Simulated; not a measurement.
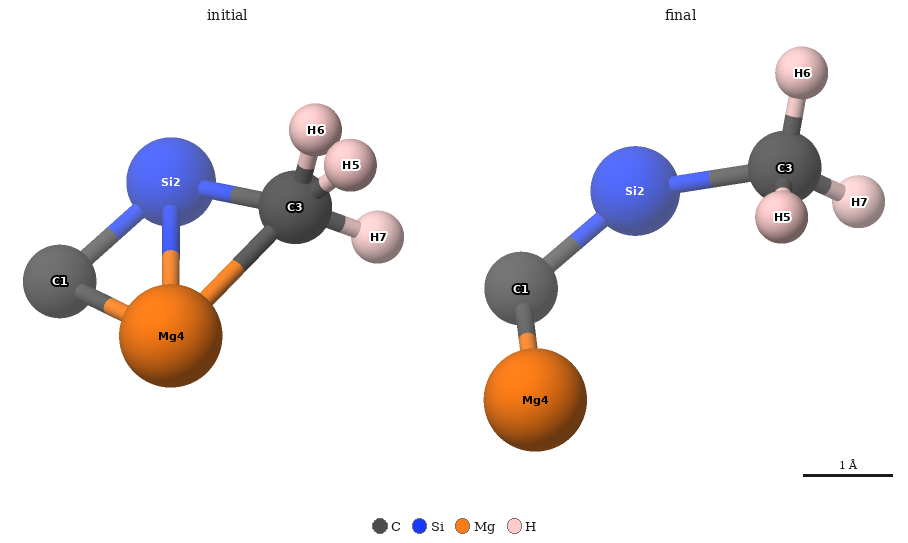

The structure of C₂H₃MgSi (charge −1) before (left) and after (right) a relaxation, at one scale.

The picture is a ball-and-stick view, seen from a free direction.



These are results of RKS PBE-D4/def2-SVPD, not measurements. Set-up: force threshold 0.03 eV/Å; at most 250 steps.

Q: Describe what moved and what it gained.

A: The largest move after the best rigid fit is that of Mg4, 1.27 Å. By element the largest moves are Mg 1.27 Å, H 0.88 Å, C 0.61 Å, Si 0.30 Å. Near-neighbour distances that change, for instance: C3–Mg4 2.155 → 3.991 Å, H5–H6 0.572 → 1.814 Å, Si2–Mg4 2.624 → 3.250 Å, C3–H5 1.060 → 1.112 Å. Bonds break, among them: C3–Mg4 (2.16 → 3.99 Å), H5–H6 (0.57 → 1.81 Å). Among the angles between lasting bonds that change: H5–C3–H6 30.7° → 109.4°, Si2–C3–H5 143.9° → 108.3°, Si2–C1–Mg4 86.4° → 116.9°. The energy falls by 615.7 kJ/mol in 12 geometry steps. Largest force component: 17 eV/Å at the start, 0.019 eV/Å at the end.

Timing: the run behind this (7 atoms in its input) took 30 s of wall time on 2 threads of Intel Xeon Platinum 8259CL. Launch command: `dft run in.yaml --threads 2 --pin off --events-out ev --progress --plain --max-ram 4352MiB`. The host was shared with other jobs. The program was a development build.
